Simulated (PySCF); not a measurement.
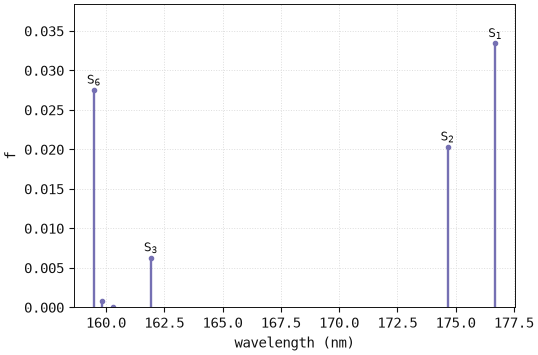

Vertical TDDFT excitations, PBE0/def2-SVPD, PySCF 2.14.0, at a GFN2-xTB geometry (no frequency check), gas phase. Only the first 6 singlet excitations are included.

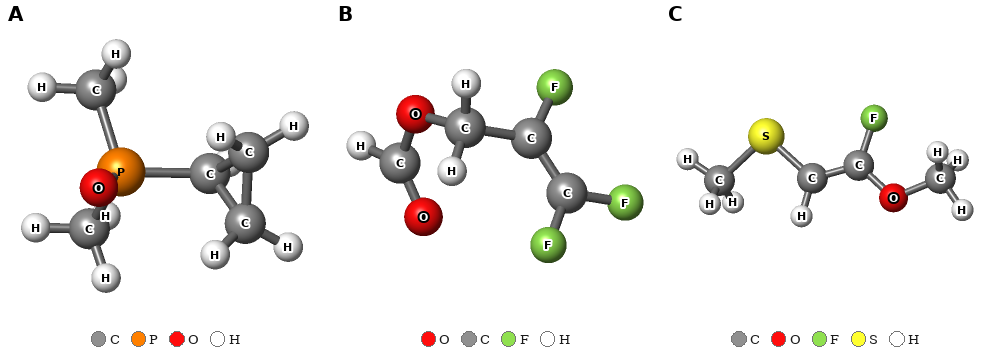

Whose absorption spectrum is this? The candidates are drawn in the second picture.

Structure A, C₅H₁₁OP, SMILES CP(C)(=O)C1CC1. Its lowest singlet lies at 7.02 eV (f = 0.033) and the brightest of those computed is S1 at 7.02 eV (177 nm), f = 0.033, mainly HOMO → LUMO (96 %).

Known limits of this run: states above the negative HOMO energy depend on the basis; the tight-binding geometry is rougher than a DFT one and adds to the error; one conformer of a flexible molecule; core orbitals are frozen in the response.

Time and hardware: 3 timed runs behind this (TDDFT PBE0/def2-SVPD; inputs of 12 to 18 atoms) needed 19 to 39 s of wall time each, on one thread of AMD EPYC 9R45 or Arm Neoverse V2. The hosts were shared, so the times are rough.
